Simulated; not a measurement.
# Quasiparticle gap of GaP (zincblende (110) film, 3 layers), part 2 of 2

Wanted: the fundamental gap of GaP (zincblende (110) film, 3 layers) with a many-body correction, and what it costs.

LDA, then G0W0 on it, plane waves, PAW. Known limits of the many-body steps: not at the basis limit; coarse mesh for a sheet; no spin-orbit coupling.

So far. Step 2 (The LDA band structure): The gap is indirect, with the least direct gap 0.34 eV higher. Step 3 (One-shot GW): The gap on the mesh goes from 0.29 eV to 1.14 eV, a correction of +0.85 eV. Between the two edge states, bare exchange in place of the xc potential would open the gap by 5.22 eV, and correlation takes back 4.37 eV.

**3. One-shot GW (continued)**

Level of this step: G0W0 on LDA, plane waves, PAW.

Limits: finite bands, cutoff and mesh; coarse mesh for a sheet; no spin-orbit coupling. v1 is the top filled band, c1 the lowest empty one. Levels before and after the correction, in eV, zero at the valence-band top of each column:

```tsv
	conduction bottom	valence top
Kohn-Sham	0.29	0.00
G0W0	1.14	0.00
```

```tsv
	level	occupation	energy (eV)
Kohn-Sham	Γ v2	2	-0.704
Kohn-Sham	Γ v1	2	0.000
Kohn-Sham	Γ c1	0	1.678
Kohn-Sham	Γ c2	0	1.752
Kohn-Sham	(-0.5 0 0) v2	2	-1.331
Kohn-Sham	(-0.5 0 0) v1	2	-0.344
Kohn-Sham	(-0.5 0 0) c1	0	0.289
Kohn-Sham	(-0.5 0 0) c2	0	2.057
G0W0	Γ v2	2	-0.697
G0W0	Γ v1	2	0.000
G0W0	Γ c1	0	2.625
G0W0	Γ c2	0	2.733
G0W0	(-0.5 0 0) v2	2	-1.457
G0W0	(-0.5 0 0) v1	2	-0.476
G0W0	(-0.5 0 0) c1	0	1.138
G0W0	(-0.5 0 0) c2	0	3.059
```

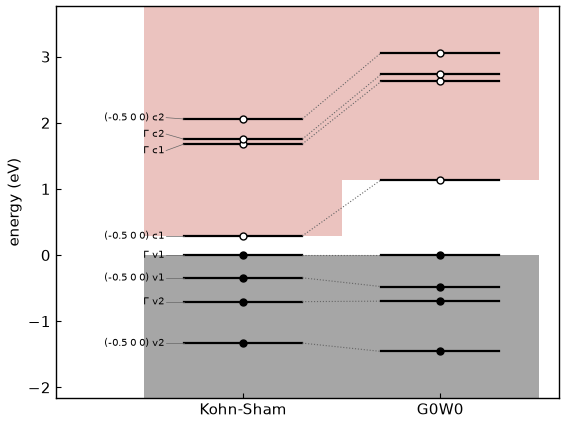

Levels before and after the correction. Shaded: valence and conduction bands. Filled marks are occupied levels, open marks empty ones.

How the two edges are built up, in eV (the quasiparticle level is the starting level plus Σx plus Σc less Vxc):

```tsv
run	edge	start	Σx	Σc	Vxc	Z	QP
G0W0	valence top	-5.64	-16.92	1.21	-15.43	0.73	-5.91
G0W0	conduction bottom	-5.35	-7.00	-3.16	-10.73	0.74	-4.78
```

**4. Spin-orbit coupling**

The many-body steps leave out spin-orbit coupling, so its effect is taken from a two-component run, with twice the bands.

This step: DFT, LDA with spin-orbit coupling, plane waves, PAW.

input.yaml reads:

```yaml
crystal:
  lattice:
    - [3.8540855109, 0.0, 0.0]
    - [0.0, 5.4505, 0.0]
    - [0.0, 0.0, 31.6]
  atoms:
    - { symbol: Ga, position: [0.0, 0.0376950748, 0.4510098201] }
    - { symbol: P, position: [0.5, 0.2501788372, 0.433708697] }
    - { symbol: Ga, position: [0.5, 0.4601960473, 0.5] }
    - { symbol: P, position: [0.0, 0.7140561288, 0.5] }
    - { symbol: Ga, position: [0.0, 0.0376950748, 0.5489901799] }
    - { symbol: P, position: [0.5, 0.2501788372, 0.566291303] }
  periodic: [true, true, false]
kpoints:
  mp_grid: { grid: [6, 4, 1] }
  band_path:
    path: [[0.0, 0.0, 0.0], [0.5, 0.0, 0.0], [0.5, 0.5, 0.0], [0.0, 0.5, 0.0]]
    npoints: 1
hamiltonian:
  xc: lda
scf:
  occupations: { method: fermi_dirac, width: 0.02 }
  n_extra_bands: 12
magnetization:
  noncollinear: true
  spin_orbit: true
output:
  eigenvalues: true
```

Started as:

```console
$ dft run input.yaml --threads 3 --pin off --max-ram 64512MiB --backend cuda --events-out ev --progress --plain --runs-dir out --devices 1 --max-vram 24GiB  # rebuilt from the run's record
```

Numbers of over 12 decimals in the logs are rounded to 6 here.

The program printed:

```text
[...]
GPUs: using 1 of 1 available (devices: 1).
[...]
non-collinear run that drives no moment, with spin-orbit: no starting moment large enough to seed its density (crystal.atoms[].spin), no starting occupations that ask for one, no magnetisation constraint and no magnetic field, so the semilocal B_xc is pinned to zero
[...]
GPU FFT provider: cuFFT
GPU libraries: cuBLAS 13.8.2, cuFFT 12.4.0, cuSOLVER 12.3.4
Crystal: 6 atoms, lattice volume = 663.812 Å³
Basis set: ecut = 420 eV, 12991 PW (Γ)
Bands: 66, of which v1, the nominal top of the filled ones, is band 54 counted from 1 (53 counted from 0)
Symmetry: 4 space group operations + 4 with time reversal
[...]
k-points: 12 of 24 (time reversal used)
Projection manifold: j_resolved (fully-relativistic pseudo-atomic orbitals)
[...]
GPU buffer pool allocated for 233280 grid points (all kernels)
[...]
SCF iter   1: F=—  HF=-13300.116969 eV  |F-HF|=—  |Δ(HF+E_count)|=         —  Δρ=1.92e-2  dr2=4.05e0  dr2_m=0.00e0 (ungated)  ethr=3.10e-3  |M|=0.00e0 ∫|m|=0.00e0 μB  |m|>n=0.0e0 m-floor=0.0e0 τ_xc=0.0e0  β_m=0.30  ⟨swp⟩=9.8  Hψ=4927  notcnv=0  defer=6
[...]
spin=Noncollinear: Resta preconditioning applied to the charge; magnetization (m_x, m_y, m_z) channels mix plain (no charge-response kernel on spin).
SCF iter   2: F=—  HF=-13299.056185 eV  |F-HF|=—  |Δ(HF+E_count)|=    1.06e0  Δρ=1.13e-2  dr2=1.08e0  dr2_m=0.00e0 (ungated)  ethr=3.10e-3  |M|=0.00e0 ∫|m|=0.00e0 μB  |m|>n=0.0e0 m-floor=0.0e0 τ_xc=0.0e0  β_m=0.44  ⟨swp⟩=3.0  Hψ=1244  notcnv=0  defer=78
[...]
SCF iter   9: F=-13298.743868 eV  HF=-13298.743868 eV  |F-HF|=3.51e-8  |Δ(HF+E_count)|=   1.03e-7  Δρ=3.36e-6  dr2=5.57e-8  dr2_m=0.00e0 (ungated)  ethr=1.85e-10  |M|=0.00e0 ∫|m|=0.00e0 μB  |m|>n=0.0e0 m-floor=0.0e0 τ_xc=0.0e0  ⟨swp⟩=17.8  Hψ=4176  notcnv=0
SCF 1 converged in 9 iterations: F = -13298.743868 eV  dr2 = 5.57e-8
[...]
concurrent solve slots: 2 of 3 are kept, ahead of what memory takes: no pass of the eigensolver takes more rounds on 2
[...]
SCF converged after 9 iterations
Magnetization: |M| = 0.0000 μB,  M = (+0.0000, +0.0000, +0.0000) μB
Absolute magnetization: 0.0000 μB (∫|m|)
  site 0: m = (+0.0000, +0.0000, +0.0000) μB, |m| = 0.0000 μB  (R = 0.95 Å)
  site 1: m = (+0.0000, +0.0000, +0.0000) μB, |m| = 0.0000 μB  (R = 0.95 Å)
  site 2: m = (+0.0000, +0.0000, +0.0000) μB, |m| = 0.0000 μB  (R = 0.98 Å)
  site 3: m = (+0.0000, +0.0000, +0.0000) μB, |m| = 0.0000 μB  (R = 0.97 Å)
  site 4: m = (+0.0000, +0.0000, +0.0000) μB, |m| = 0.0000 μB  (R = 0.95 Å)
  site 5: m = (+0.0000, +0.0000, +0.0000) μB, |m| = 0.0000 μB  (R = 0.95 Å)
Free energy (F): -13298.743868 eV
[...]
Internal energy: -13298.743849 eV  (E = F + TS)
E sigma→0 (E₀):  -13298.743858 eV
Entropy (-TS):   -0.000020 eV (-0.003 meV/atom)
Fermi energy:    -5.492109 eV
[...]
--- Band table (eV; the first three rows and the last of 12) ---
[... rows of the band table ...]
```

The job ended after 4.4 s (1 × NVIDIA H100 80GB HBM3 (shared by 3 runs) with 3 threads of AMD EPYC 7R13 (Zen 3), shared host; peak memory 1.2 GiB).

This step gave:

```
gap                             : 0.2895 eV
valence top at                  : Γ
conduction bottom at            : X
least direct gap                : 0.6333 eV
cell height                     : 31.60 Å
thickness between outer atoms   : 4.190 Å
ionisation potential (top face) : 5.637 eV
electron affinity (top face)    : 5.347 eV
```

The gap is that of LDA.

With spin-orbit coupling the LDA gap goes from 0.289 eV to 0.290 eV, a change of +0.001 eV, read at the same corners and edge points and on the mesh. Added to the G0W0 gap, 1.138 eV, it gives 1.139 eV.

**5. What came out**

| Item | Value |
| --- | --- |
| LDA gap | 0.29 eV, indirect |
| G0W0 gap on the mesh | 1.14 eV, from k = Γ to k = (-0.500, 0.000, 0.000) |
| with the spin-orbit change | 1.14 eV |
| GW settings | 6×4×1 mesh, 700 empty bands, screening to 60 eV |
| known limits | not at the basis limit; coarse mesh for a sheet |

The correction moves the gap on the mesh from 0.29 eV to 1.14 eV (+0.85 eV): the valence edge shifts by −0.28 eV and the conduction edge by +0.57 eV on the run's own scale; in a sheet such absolute shifts are far from their band limit. Z is 0.73 and 0.74 at the edges, as usual for well-defined quasiparticles. The GW step took 59 s, about 13 times the 4.7 s of the LDA step. Bands and cutoff are finite, so the gap is not at the basis limit. The miss can reach some tenths of an eV and take either sign; the mesh is an error of its own. In a film the band edges may be surface states, so its gap need not approach the bulk's. At these cutoffs the gaps of films stand short of the band limit, often by tenths of an eV, while the trend with thickness is less touched. The mesh in the plane is coarse for a sheet; gap and any exciton binding can still move on denser ones.

[Paths, hosts, dates, memory and timing lines, banners, echoed tables and standing remarks are left out of the program output.]

[Logs are printed without paths, hosts, clocks, repeated set-up lines and the standing remarks that a program may print on its own settings, such as how far it seeks lower states.]

[Runs of the session that timed out or met a known fault of the program may be left out.]

[Cells called generated may have been cut or substituted from an entry of the Crystallography Open Database or the Materials Project.]

[Hosts, paths, dates, database ids (printed as entryN), source tags and the programs' standing remarks are cut or masked in the printed files.]
